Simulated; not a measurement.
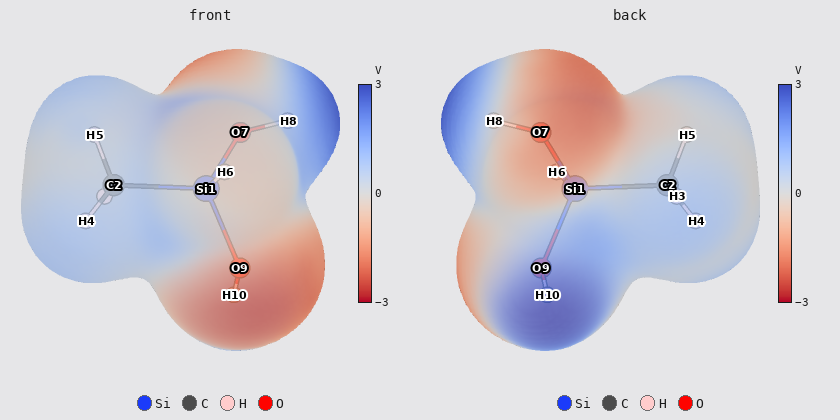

CH6O2Si. The electrostatic potential painted on the density surface at 0.002 e/bohr³, seen from the front and from behind; the colour scale runs from red (negative) to blue (positive).

Method: RKS r2SCAN/6-31G.

```yaml
atoms:
  - { symbol: Si, position_ang: [-0.0784, -0.0508, 0.0970] }
  - { symbol: C, position_ang: [0.0572, 0.0389, 1.9735] }
  - { symbol: H, position_ang: [-0.9310, -0.0753, 2.4331] }
  - { symbol: H, position_ang: [0.7195, -0.7418, 2.3621] }
  - { symbol: H, position_ang: [0.4514, 1.0160, 2.2733] }
  - { symbol: H, position_ang: [1.2162, 0.1354, -0.6362] }
  - { symbol: O, position_ang: [-1.2164, 1.1880, -0.2813] }
  - { symbol: H, position_ang: [-1.4472, 1.4330, -1.1919] }
  - { symbol: O, position_ang: [-0.5890, -1.5961, -0.4738] }
  - { symbol: H, position_ang: [-1.3832, -2.0437, -0.1383] }
```

### Where is the surface potential most negative and most positive?

The most negative region (about −2.1 V, or −48 kcal/mol for a unit charge) lies over O9, the most positive (about +2.6 V, or +60 kcal/mol for a unit charge) over H8 and H10. O9 is a likely acceptor of a hydrogen bond.

The r2SCAN/6-31G relaxation behind this (10 atoms in its input) took 68 s of wall time on one thread of Arm Neoverse V1, with a peak memory of 0.14 GiB. Launch command: `dft run input.yaml --threads 1 --pin off --max-ram 2048MiB --backend cpu --events-out ev --progress --plain --runs-dir out`. The host was shared, so the time is rough. The program was a development build.
